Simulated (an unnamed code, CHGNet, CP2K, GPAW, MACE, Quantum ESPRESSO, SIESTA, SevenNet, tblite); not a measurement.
## Running Ta(100)/ZrC(100) interface (56 atoms) with tblite

Wanted: tblite inputs and outputs for Ta(100)/ZrC(100) interface (56 atoms), checked against a plane-wave reference.

Program: tblite 0.8.0. Level of theory: the method is named at each step. Results are calculated unless marked as measured.

### 1. Starting point

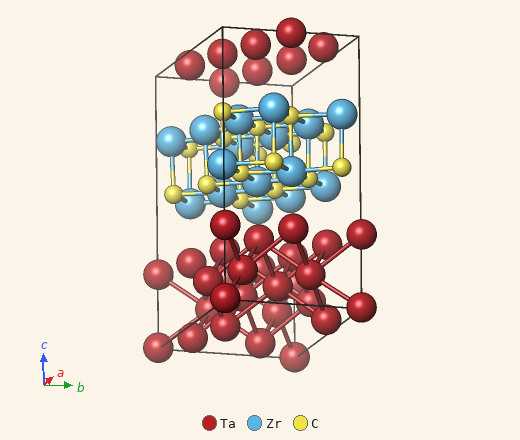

Start, viewed from the side, with the c axis up; tantalum red, zirconium blue, carbon yellow. Bonds to atoms that aren't drawn are left out. Some periodic images of atoms are drawn too.

The cell holds 56 atoms: 24 Ta, 16 Zr and 16 C. Its edges and angles: a = 13.619 Å, b = 6.606 Å, c = 11.983 Å, α = 90.0°, β = 90.0°, γ = 104.0°. Bcc Ta(100), 3 repeat layers, 8 surface cells, strained -0.00 and +0.00 %; rock-salt ZrC(100), 2 layers, 8 cells, -0.57 and -0.57 %; outer planes 3.13 Å apart and 3.19 Å at the second interface of the periodic stack; not relaxed, displaced by a Gaussian of 0.02 Å. Then every atom was moved at random, 0.02 Å r.m.s. a Cartesian component. Regions: Ta, 24 atoms (24 Ta); ZrC, 32 atoms (16 Zr and 16 C). The structure's axis is c.

The yardstick, on the same geometry:

```
method                 : Kohn-Sham DFT, PBE, PAW, plane waves (unnamed code); cutoff 420 eV, Γ point, fermi-dirac smearing of 0.05 eV; PAW set soft_2
r.m.s. force component : 0.4773 eV/Å
longest force          : 1.566 eV/Å
pressure               : -11.57 GPa
SCF cycles             : 9
time                   : 15 s on 4 threads of Arm Neoverse V1, shared host
CPU time               : 56 s
```

### 2. GFN1-xTB

Method: GFN1-xTB tight binding, diagonalisation.

run.py reads:

```python
import numpy as np
from ase.io import read
from tblite.ase import TBLite

atoms = read("structure.xyz")
atoms.calc = TBLite(method="GFN1-xTB", electronic_temperature=580, accuracy=1.0, max_iterations=250, mixer_damping=0.1, verbosity=1)
energy = atoms.get_potential_energy()
forces = atoms.get_forces()
print(f"energy {energy:.6f} eV")
print("forces (eV/A)")
for i, (a, f) in enumerate(zip(atoms, forces)):
    print(f"{i:4d} {a.symbol:2s} {f[0]:10.5f} {f[1]:10.5f} {f[2]:10.5f}")
stress = -atoms.get_stress(voigt=False) * 160.21766
print("stress (GPa, compression positive)")
for row in stress:
    print(" ".join(f"{x:10.4f}" for x in row))
print("charges (e)")
print(np.array2string(atoms.get_charges(), precision=4, suppress_small=True, max_line_width=110, threshold=100000))
```

structure.xyz reads:

```xyz
56
Lattice="13.61860 0.00000 0.00000 -1.60219 6.40876 0.00000 0.00000 0.00000 11.98281" Properties=species:S:1:pos:R:3 pbc="T T T"
Ta 9.58581 2.35894 11.90528
Ta 7.59284 3.66587 1.62882
Ta 6.41510 1.58771 3.33038
Ta 8.81232 5.53569 0.01270
Ta 8.40840 0.38677 1.65435
Ta 5.62353 4.77087 3.28317
Ta 6.40781 1.57438 0.01270
Ta 4.38867 2.79640 1.67771
Ta 3.19942 0.80404 3.28796
Ta 5.61185 4.81650 11.94267
Ta 3.59819 6.00462 1.64200
Ta 2.41805 4.03355 3.25693
Ta 3.25944 0.81398 11.97922
Ta 1.19126 2.06279 1.60773
Ta 0.00213 0.03506 3.27598
Ta 2.41432 3.99727 11.95837
Ta 0.39463 5.20302 1.67148
Ta 12.80793 3.23450 3.32175
Ta -1.59528 6.40184 0.06219
Ta 11.66725 1.21452 1.64081
Ta 8.80470 5.60920 3.31433
Ta -0.80631 3.22687 11.93248
Ta 10.86308 4.39692 1.63949
Ta 9.57041 2.41239 3.34129
Zr 0.03093 1.47946 6.42650
C 11.65903 2.65393 6.42482
Zr 11.59705 2.69053 8.80856
C -0.02556 1.45267 8.84727
Zr 10.44424 0.64062 6.47156
C 8.38032 1.89417 6.47024
Zr 8.37641 1.83355 8.78616
C 10.40234 0.68894 8.78352
Zr 5.63260 6.26097 6.40373
C 5.22688 1.09904 6.42195
Zr 5.19449 1.02867 8.81815
C 5.63752 6.25706 8.77130
Zr 2.36214 5.40931 6.41955
C 2.04736 0.30474 6.48630
Zr 2.01988 0.22565 8.80485
C 2.38798 5.47430 8.80449
Zr -0.76296 4.64686 6.40721
C 10.80786 5.85979 6.40805
Zr 10.83148 5.88299 8.73415
C -0.78347 4.67224 8.74386
Zr 9.61593 3.88685 6.36155
C 7.60634 5.06471 6.41020
Zr 7.61510 5.09996 8.80054
C 9.61135 3.85179 8.81240
Zr 6.43286 3.04903 6.40421
C 4.44005 4.27304 6.41140
Zr 4.43442 4.25420 8.80209
C 6.43088 3.07928 8.80820
Zr 3.17393 2.21339 6.44100
C 1.21020 3.43221 6.46676
Zr 1.21439 3.42907 8.83493
C 3.24008 2.27562 8.82570
```

The run is started by

```sh
$ OMP_NUM_THREADS=1 python run.py > output.txt
```

Output:

```text
------------------------------------------------------------
  cycle        total energy    energy error   density error
------------------------------------------------------------
      1     -105.4809607750  -1.0567804E+02   1.3941198E+00
      2     -84.20322087220   2.1277740E+01   1.3053649E+00
      3     -103.0405518735  -1.8837331E+01   1.1860521E+00
      4      178.8029996166   2.8184355E+02   2.6100168E+00
      5     -75.18264622111  -2.5398565E+02   7.7704037E-01
      6      76.66984073356   1.5185249E+02   2.1459370E+00
      7      5.256895363185  -7.1412945E+01   1.7847786E+00
      8      1.216805493945  -4.0400899E+00   1.6426155E+00
      9     -16.61067713512  -1.7827483E+01   1.5044620E+00
     10     -27.24155742677  -1.0630880E+01   1.3930906E+00
     11     -43.30429019834  -1.6062733E+01   1.2252150E+00
     12     -54.62552870443  -1.1321239E+01   1.1002791E+00
     13     -72.26576206741  -1.7640233E+01   8.7617623E-01
     14     -95.60622818240  -2.3340466E+01   4.9688821E-01
     15     -102.9542217970  -7.3479936E+00   3.0959107E-01
     16     -104.9617662814  -2.0075445E+00   2.4295201E-01
     17     -105.9098984629  -9.4813218E-01   2.0755622E-01
     18     -106.8105944686  -9.0069601E-01   1.6639296E-01
     19     -107.6973743990  -8.8677993E-01   1.1418036E-01
     20     -107.6161813170   8.1193082E-02   1.1538021E-01
     21     -107.4223954558   1.9378586E-01   1.1635276E-01
     22     -107.6153337285  -1.9293827E-01   1.0522550E-01
     23     -107.7047835441  -8.9449816E-02   9.8447114E-02
     24     -107.8036010822  -9.8817538E-02   8.8996921E-02
[...]
45     -108.0658726779   9.6442896E-07   2.1385392E-04
     46     -108.0658737805  -1.1026642E-06   1.8784580E-04
     47     -108.0658742795  -4.9891453E-07   1.4795620E-04
     48     -108.0658745031  -2.2367129E-07   9.1687729E-05
     49     -108.0658744173   8.5804515E-08   9.5438109E-05
     50     -108.0658745425  -1.2519673E-07   7.4317936E-05
     51     -108.0658746253  -8.2821728E-08   5.5098479E-05
     52     -108.0658747304  -1.0508172E-07   1.8585431E-05
------------------------------------------------------------
energy -2940.622233 eV
forces (eV/A)
   0 Ta    0.39675    0.28621   -1.22825
   1 Ta    0.23412   -1.32757    0.15460
   2 Ta   -0.18914   -0.03298    1.51405
   3 Ta    0.49607    0.68920   -2.03625
   4 Ta    0.06701    0.32753   -0.05739
   5 Ta   -0.46445    0.10357    1.99186
   6 Ta    0.12466    0.36874   -1.90750
   7 Ta    0.42092    0.11530   -0.26030
   8 Ta   -0.31871   -0.19430    1.91728
   9 Ta    0.02986    0.13747   -1.75546
  10 Ta    0.32406   -0.09133    0.16280
  11 Ta   -0.35121   -0.30129    2.26407
  12 Ta   -0.17044    0.09919   -2.07703
  13 Ta    0.12996   -0.52626    0.19567
  14 Ta   -0.02723   -0.14557    2.23562
  15 Ta    0.23656    0.34105   -2.07689
  16 Ta    0.11771    0.29086   -0.31208
  17 Ta   -0.10580   -0.29872    1.91630
  18 Ta    0.33740    0.20032   -2.55354
  19 Ta   -0.93535    0.02336   -0.11988
  20 Ta    0.00499   -0.08914    1.86507
  21 Ta    0.35170    0.05333   -1.75916
  22 Ta   -0.82225   -0.24730    0.05650
  23 Ta   -0.03710   -0.11480    1.34258
[...]
48 Zr   -0.28117    0.23303   -1.10042
  49 C    -0.16150    0.10912    0.04683
  50 Zr   -0.16481    0.00245    1.17657
  51 C    -0.19226   -0.16458   -0.05172
  52 Zr    0.68085    0.53983   -1.20618
  53 C     0.16068    0.32726   -0.12679
  54 Zr   -0.12639    0.06593    1.36364
  55 C    -0.13793   -0.17686   -0.02372
stress (GPa, compression positive)
   -1.7270     1.6622     0.9185
    1.6622    -7.8274     0.5687
    0.9185     0.5687    -7.4997
charges (e)
[-0.0544 -0.1812 -0.0716 -0.0789 -0.1798 -0.0861 -0.0809 -0.1767 -0.0751 -0.0691 -0.1813 -0.0848 -0.0712
 -0.1839 -0.0508 -0.0728 -0.1957 -0.0763 -0.0628 -0.1812 -0.0587 -0.0782 -0.188  -0.093   1.2801 -1.0763
  1.2444 -1.0628  1.2611 -1.0848  1.2445 -1.1012  1.2469 -1.0419  1.2451 -1.1183  1.262  -1.146   1.2609
 -1.0946  1.2751 -1.1638  1.2565 -1.0936  1.2536 -1.0892  1.2474 -1.0362  1.2403 -1.0454  1.2457 -1.0446
  1.2637 -1.1647  1.2607 -1.0921]
```

Banners, paths, timers and routine set-up lines are dropped from the logs unmarked, and long logs keep their key lines alone; longer cuts are marked.

Numbers from this run, and their distance from the reference:

```
r.m.s. force component                  : 0.7634 eV/Å
r.m.s. difference of force components   : 982.5 meV/Å
longest difference of force vectors     : 3133 meV/Å
force difference over r.m.s. force      : 205.8 %
slope of forces against the reference's : -0.3398
correlation of force components         : -0.2124
pressure                                : -5.685 GPa
pressure difference                     : 5.885 GPa
```

Length of the force difference by element (eV/Å):

| element | atoms | mean | most |
| --- | --- | --- | --- |
| C | 16 | 0.55 | 0.79 |
| Ta | 24 | 2.0 | 3.1 |
| Zr | 16 | 1.3 | 1.6 |

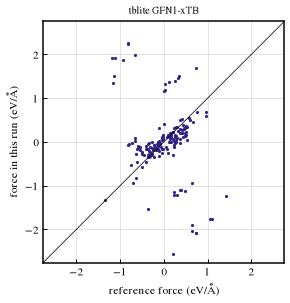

Force components against those of the reference; the line marks equality.

A closer look about Ta17, whose charge lies farthest from its element's mean: 9 atoms, nearest first, numbered in the order of the input, with positions taken from that point.

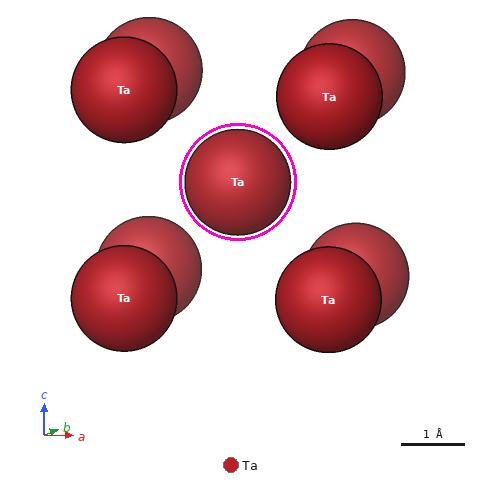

The atoms of the table, within 2.9 Å (arrows a, b, c point along x, y, z); some may hide others; the central atom is ringed.

| atom | x | y | z | distance (Å) | Mulliken charge (e) | Fx | Fy | Fz (eV/Å) |
| --- | --- | --- | --- | --- | --- | --- | --- | --- |
| Ta17 | 0.00 | 0.00 | 0.00 | 0.00 | -0.20 | 0.12 | 0.29 | -0.31 |
| Ta12 | 2.02 | -1.17 | 1.59 | 2.82 | -0.08 | -0.35 | -0.30 | 2.26 |
| Ta19 | -1.99 | 1.20 | -1.61 | 2.83 | -0.06 | 0.34 | 0.20 | -2.55 |
| Ta18 | -1.21 | -1.97 | 1.65 | 2.84 | -0.08 | -0.11 | -0.30 | 1.92 |
| Ta15 | -1.99 | 1.24 | 1.60 | 2.84 | -0.05 | -0.03 | -0.15 | 2.24 |
| Ta9 | 1.20 | 2.01 | 1.62 | 2.85 | -0.08 | -0.32 | -0.19 | 1.92 |
| Ta22 | -1.20 | -1.98 | -1.72 | 2.88 | -0.08 | 0.35 | 0.05 | -1.76 |
| Ta16 | 2.02 | -1.21 | -1.70 | 2.90 | -0.07 | 0.24 | 0.34 | -2.08 |
| Ta13 | 1.26 | 2.02 | -1.68 | 2.91 | -0.07 | -0.17 | 0.10 | -2.08 |

Atoms are counted from 1 here, from 0 in the log.

Forces lie 206 % from the reference's.

### 3. Results

| Item | Value |
| --- | --- |
| force difference from the reference | tblite GFN1-xTB, 206 % |

What this shows: Tight binding differs by 206 % (tblite GFN1-xTB); it is another model, with fitted parameters of its own, and the xTB methods hold dispersion. tblite GFN1-xTB, at 206 %: too far off to be of use; its pressure misses by +5.9 GPa. Periodic xTB results under one method name differ between programs and library versions. The reference's stress is far from hydrostatic: its diagonal is -10.7, -9.0, -15.0 GPa, compression counted positive. The host structure and its lattice constant were typed by rule, without a check against the phase diagram. The reference's pressure of -12 GPa says that the cell would shrink at this level of theory. The electronic-structure runs sample only Γ, in a cell whose shortest periodic width is 6 Å, which is coarse for a cell with partly filled levels. Spin–orbit coupling is left out, which matters for the levels of the heavy elements.

[Also dropped from logs without a mark: logging warnings of Python, and SIESTA's first energy breakdown and zero terms.]

[Logs are printed without paths, hosts, clocks, repeated set-up lines and the standing remarks that a program may print on its own settings, such as how far it seeks lower states.]

[Hosts, paths, dates, database ids (printed as entryN), source tags and the programs' standing remarks are cut or masked in the printed files.]

[This study's Quantum ESPRESSO runs used version 7.5.]
